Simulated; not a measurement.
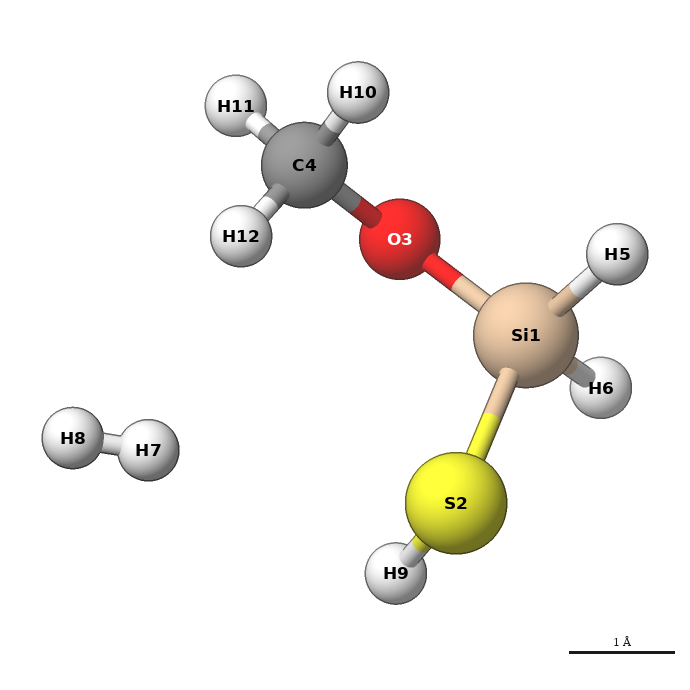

The geometry was computed by an optimisation with PBE0-D4/def2-TZVP. No frequency run is at hand to confirm it as a minimum.

Give the bond lengths.

| bond | length (Å) |
| --- | --- |
| Si1–S2 | 2.136 |
| Si1–O3 | 1.635 |
| Si1–H5 | 1.486 |
| Si1–H6 | 1.478 |
| S2–H9 | 1.344 |
| O3–C4 | 1.412 |
| C4–H10 | 1.096 |
| C4–H11 | 1.091 |
| C4–H12 | 1.094 |
| H7–H8 | 0.748 |

Time and hardware: a run of the PBE0-D4/def2-TZVP calculation behind this (12 atoms in its input) took 2.1 min of wall time on 4 threads of Arm Neoverse V1. The host was shared, and the program was a development build.
